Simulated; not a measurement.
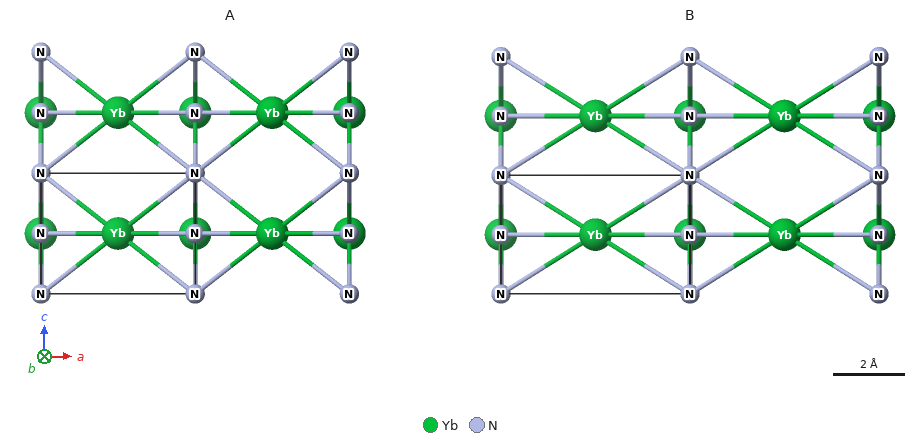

Two geometries of solid Yb$_{3}$N$_{2}$ (a generated structure, set up in P6/mmm) (coarse preliminary run), drawn at one scale. One is the start of a relaxation, the other its converged end. A ball-and-stick model of the cell of the calculation, repeated 2 × 1 × 2 with one cell outlined, seen along the b axis.

Computed with an electronic-structure code, DFT PBE, scalar-relativistic, plane waves, PAW. Settings: plane-wave cutoff 420 eV; k-point mesh 6 × 6 × 6; occupations gaussian; smearing width 0.1 eV; collinear spin; cell and atoms relaxed; force threshold 0.04 eV/Å; at most 70 steps.

Which of the two is the end point?

Structure B is the relaxed one. Over 9 accepted moves (11 points after the start) the energy falls by 393 meV per atom. All forces vanish by symmetry, so only the cell relaxes. The pressure goes from 22.25 to 0.09 GPa. At 2 points the geometry stayed and the basis and grid were re-selected for the new cell (energy shift of 39.1 meV per atom at most each time). No atom moves by more than 0.005 Å relative to the cell. The drawn cell changes as follows: a = b 5.020 → 6.153 Å (+22.6 %), c 3.408 → 3.344 Å (−1.9 %); the volume changes by +47.4 %. Among the contacts that change: N–Yb 2.510 → 3.076 Å, Yb–Yb 2.510 → 3.076 Å, N–Yb 3.034 → 3.501 Å, Yb–Yb 3.408 → 3.344 Å. The space group stays P6/mmm (No. 191). The program noted that the starting moments weren't kept. The run took 11 min on 1 thread of Arm Neoverse N1, with other jobs on the host, peak memory 0.55 GiB.

Limits of the set-up: 4f states are treated without a Hubbard U.
